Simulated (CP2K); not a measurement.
**PM6 run of CH8BNOSi (SMILES B[Si](C)(N)O)**

Aim: the vertical electron affinity of CH8BNOSi at PM6, from 2 runs. 

The results are computed with CP2K 2026.2.

1 further run of the same task is left out (set aside as unsound or not needed).

## (1) Starting point

CH8BNOSi has 13 atoms, charge 0, and is taken as a singlet. SMILES: `B[Si](C)(N)O`. Geometry: a rough force-field guess. This is one conformer, not always the lowest.

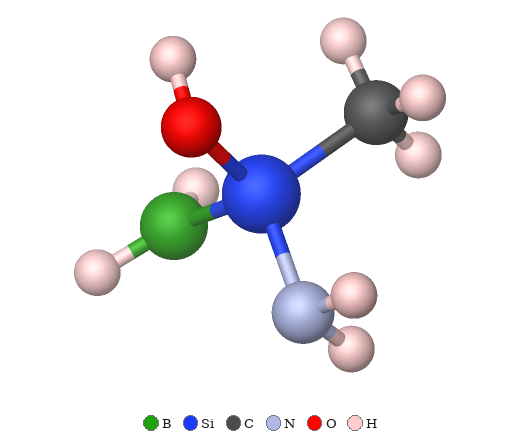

The structure, seen from a chosen angle (boron green, silicon blue, carbon dark grey, nitrogen light blue, oxygen red, hydrogen pink).

## (2) Energy and gradient at PM6

molecule.xyz

```xyz
13

B     -0.387500     1.016800     1.551000
Si     0.379500    -0.007800     0.138900
C     -0.772400    -0.041600    -1.366800
N      0.712600    -1.661300     0.734300
O      1.897700     0.674300    -0.312600
H      0.119500     1.223200     2.569600
H     -1.462700     1.565900     1.362000
H     -1.675700    -0.475100    -1.078300
H     -0.897400     1.007700    -1.679500
H     -0.267300    -0.650100    -2.129200
H      1.037700    -2.217000    -0.032200
H     -0.287300    -2.067600     0.941600
H      1.623700     1.597800    -0.684100
```

calc.py

```python
import numpy as np
from ase.io import read
from ase.calculators.cp2k import CP2K

atoms = read("molecule.xyz")
atoms.set_cell([11.6, 11.8, 12.7])
atoms.center()
cp2k_input = """
&FORCE_EVAL
    METHOD QUICKSTEP
    &DFT
        &QS
            METHOD PM6
            EPS_DEFAULT 1.0E-10
            &SE
                &COULOMB
                    CUTOFF [angstrom] 50
                    RC_RANGE [angstrom] 0
                &END COULOMB
                &EXCHANGE
                    CUTOFF [angstrom] 50
                    RC_RANGE [angstrom] 0
                &END EXCHANGE
            &END SE
        &END QS
        ! isolated system
        &POISSON
            PERIODIC NONE
            POISSON_SOLVER ANALYTIC
        &END POISSON
        ! SCF settings
        &SCF
            SCF_GUESS ATOMIC
            EPS_SCF 1.0E-07
            MAX_SCF 80
            ADDED_MOS 8
            &DIAGONALIZATION
                ALGORITHM STANDARD
            &END DIAGONALIZATION
            &MIXING
                METHOD DIRECT_P_MIXING
                ALPHA 0.4
            &END MIXING
        &END SCF
        &PRINT
            &MOMENTS
                PERIODIC F
                REFERENCE COM
                MAX_MOMENT 1
            &END MOMENTS
            &MO ON
                ENERGIES T
                OCCUPATION_NUMBERS T
                NDIGITS 6
                &EACH
                    QS_SCF 0
                &END EACH
                ADD_LAST NUMERIC
            &END MO
            &HIRSHFELD OFF
            &END HIRSHFELD
        &END PRINT
    &END DFT
    &SUBSYS
    &END SUBSYS
&END FORCE_EVAL
"""
calc = CP2K(command="cp2k.psmp -s", label="gas", inp=cp2k_input, basis_set=None, basis_set_file=None, potential_file=None, pseudo_potential=None, xc=None, cutoff=None, max_scf=None, charge=None, uks=False,
            force_eval_method=None, print_level="LOW", poisson_solver=None, stress_tensor=False)
atoms.calc = calc
e = atoms.get_potential_energy()
f = atoms.get_forces()
print(f"energy = {e:.6f} eV")
print("forces (eV/angstrom):")
for s, v in zip(atoms.get_chemical_symbols(), f):
    print(f"{s:2s} {v[0]:10.5f} {v[1]:10.5f} {v[2]:10.5f}")
```

Command:

```sh
OMP_NUM_THREADS=1 python calc.py
```

Log:

```text
energy = -829.458670 eV
forces (eV/angstrom):
B    -1.81456    1.43158    0.37594
Si    1.84210   -1.79472   -1.30287
C     2.11250    0.65958    0.86473
N    -2.72827    0.72305   -0.52408
O    -1.95603    0.93170   -0.15876
H     0.40783    0.05275    0.80417
H     0.69428   -0.43410    0.15079
H    -1.35690   -0.48448    0.10632
H    -0.18803   -0.20374   -0.27937
H    -0.21410    0.14148   -0.27035
H     0.70148   -0.64016   -0.05599
H     1.55544    0.34847    0.13755
H     0.94426   -0.73142    0.15192
```

gas.out:

```text
CP2K| version string:                                       CP2K version 2026.2
 CP2K| Input file name                                                   gas.inp

 GLOBAL| Basis set file name                                           BASIS_SET
 GLOBAL| Potential file name                                           POTENTIAL
 GLOBAL| Coordinate file name                                      __STD_INPUT__
 GLOBAL| Method name                                                        CP2K
 GLOBAL| Project name                                                        gas
 GLOBAL| Run type                                                   ENERGY_FORCE
 GLOBAL| FFT library                                                       FFTW3
 GLOBAL| Diagonalization library                                       ScaLAPACK
 GLOBAL| Global print level                                                  LOW
 GLOBAL| Total number of message passing processes                             1
 GLOBAL| Number of threads for this process                                    1
 GLOBAL| CPU model name                                                  UNKNOWN

 GENERATE|  Preliminary Number of Bonds generated:                             0
 GENERATE|  Achieved consistency in connectivity generation.

[... 3 lines left out ...]
 *** WARNING in qs_kind_types.F:2264 :: Information provided in the input ***
[... 5 lines left out ...]
 *** WARNING in qs_kind_types.F:2264 :: Information provided in the input ***
[... 5 lines left out ...]
 *** WARNING in qs_kind_types.F:2264 :: Information provided in the input ***
[... 78 lines left out ...]
  *** SCF run converged in    20 steps ***
[... 9 lines left out ...]
  Heat of formation [kcal/mol]:                               -15.79325557541936
[... 14 lines left out ...]
 SE_DIPOLE| Moment [a.u.]           1.11898549      -0.28000440       0.62904918
[... 1 line left out ...]
 SE_DIPOLE| Derivative [a.u.]       0.00000000       0.00000000       0.00000000
[... 27 lines left out ...]
 -------------------------------------------------------------------------------
```

It took 1.2 s on 1 thread of Arm Neoverse N1, shared host; peak memory 0.14 GiB.

## (3) The doublet anion at the same level

molecule.xyz is that of step 2.

cp2k_ase.py

```python
import numpy as np
from ase.io import read
from ase.calculators.cp2k import CP2K

atoms = read("molecule.xyz")
atoms.set_cell([11.6, 11.8, 12.7])
atoms.center()
cp2k_input = """
&FORCE_EVAL
  METHOD Quickstep
  &DFT
    CHARGE -1
    MULTIPLICITY 2
    SPIN_POLARIZED T
    &QS
      METHOD PM6
      EPS_DEFAULT 1.0E-10
      &SE
        &COULOMB
          CUTOFF [angstrom] 50
          RC_RANGE [angstrom] 0
        &END COULOMB
        &EXCHANGE
          CUTOFF [angstrom] 50
          RC_RANGE [angstrom] 0
        &END EXCHANGE
      &END SE
    &END QS
    &POISSON
      PERIODIC NONE
      POISSON_SOLVER ANALYTIC
    &END POISSON
    &SCF
      SCF_GUESS ATOMIC
      EPS_SCF 1.0E-07
      MAX_SCF 80
      &DIAGONALIZATION
        ALGORITHM STANDARD
      &END DIAGONALIZATION
      &MIXING
        METHOD DIRECT_P_MIXING
        ALPHA 0.4
      &END MIXING
    &END SCF
    &PRINT
      &MOMENTS
        PERIODIC F
        REFERENCE COM
        MAX_MOMENT 1
      &END MOMENTS
      &MO ON
        ENERGIES T
        OCCUPATION_NUMBERS T
        NDIGITS 6
        &EACH
          QS_SCF 0
        &END EACH
        ADD_LAST NUMERIC
      &END MO
      &HIRSHFELD OFF
      &END HIRSHFELD
    &END PRINT
  &END DFT
  &SUBSYS
  &END SUBSYS
&END FORCE_EVAL
"""
calculator = CP2K(command="cp2k.psmp -s", label="mol", inp=cp2k_input, basis_set=None, basis_set_file=None, potential_file=None, pseudo_potential=None, xc=None, cutoff=None, max_scf=None, charge=None, uks=False,
            force_eval_method=None, print_level="LOW", poisson_solver=None, stress_tensor=False)
atoms.calc = calculator
print("E / eV:", round(atoms.get_potential_energy(), 6))
forces = atoms.get_forces()
print(np.array2string(forces, precision=5, suppress_small=True))
print("largest force / (eV/A): %.4f" % np.linalg.norm(forces, axis=1).max())
```

Command:

```sh
OMP_NUM_THREADS=1 python cp2k_ase.py
```

Log:

```text
E / eV: -830.728783
[[-1.64288  0.72145 -0.66122]
 [ 0.45223  0.24131  1.19577]
 [ 1.76538  0.32718 -0.2809 ]
 [-2.16485 -0.28422 -0.55133]
 [-1.06367  0.83468 -0.85824]
 [ 0.51727 -0.01786  0.61561]
 [ 0.83454 -0.52726  0.00318]
 [-1.22655 -0.41806  0.27814]
 [-0.09913 -0.23646 -0.06865]
 [-0.2364   0.18957 -0.19182]
 [ 0.53517 -0.5563  -0.09946]
 [ 1.62611  0.66327  0.0978 ]
 [ 0.7028  -0.93731  0.52113]]
largest force / (eV/A): 2.2520
```

mol.out:

```text
CP2K| version string:                                       CP2K version 2026.2
 CP2K| Input file name                                                   mol.inp

 GLOBAL| Basis set file name                                           BASIS_SET
 GLOBAL| Potential file name                                           POTENTIAL
 GLOBAL| Coordinate file name                                      __STD_INPUT__
 GLOBAL| Method name                                                        CP2K
 GLOBAL| Project name                                                        mol
 GLOBAL| Run type                                                   ENERGY_FORCE
 GLOBAL| FFT library                                                       FFTW3
 GLOBAL| Diagonalization library                                       ScaLAPACK
 GLOBAL| Global print level                                                  LOW
 GLOBAL| Total number of message passing processes                             1
 GLOBAL| Number of threads for this process                                    1
 GLOBAL| CPU model name                                                  UNKNOWN

 GENERATE|  Preliminary Number of Bonds generated:                             0
 GENERATE|  Achieved consistency in connectivity generation.

[... 3 lines left out ...]
 *** WARNING in qs_kind_types.F:2264 :: Information provided in the input ***
[... 5 lines left out ...]
 *** WARNING in qs_kind_types.F:2264 :: Information provided in the input ***
[... 5 lines left out ...]
 *** WARNING in qs_kind_types.F:2264 :: Information provided in the input ***
[... 92 lines left out ...]
  *** SCF run converged in    27 steps ***
[... 9 lines left out ...]
  Heat of formation [kcal/mol]:                               -45.08277104179448
[... 24 lines left out ...]
 SE_DIPOLE| Moment [a.u.]           0.16156359       0.88298589       2.31172128
[... 1 line left out ...]
 SE_DIPOLE| Derivative [a.u.]       0.00000000       0.00000000       0.00000000
[... 27 lines left out ...]
 -------------------------------------------------------------------------------
```

It took 1.3 s on 1 thread of Arm Neoverse N1, shared host; peak memory 0.14 GiB.

## (4) Results

Level: PM6.

| quantity | value |
| --- | --- |
| singlet CH8BNOSi: total energy | -30.48205 Eh |
| singlet CH8BNOSi: dipole moment | 3.34 D |
| singlet CH8BNOSi: HOMO energy | -9.08 eV |
| singlet CH8BNOSi: LUMO energy | -1.09 eV |
| singlet CH8BNOSi: HOMO–LUMO gap | 7.99 eV |
| singlet CH8BNOSi: heat of formation | -15.8 kcal/mol |
| doublet anion: total energy | -30.52872 Eh |
| doublet anion: HOMO energy (highest over α and β) | -1.46 eV |
| doublet anion: heat of formation | -45.1 kcal/mol |
| vertical electron affinity (to the doublet anion) | 1.270 eV |

At fixed nuclei the extra electron is bound by 1.27 eV (123 kJ/mol). A minimal valence basis can't be trusted even for the sign of an electron affinity.
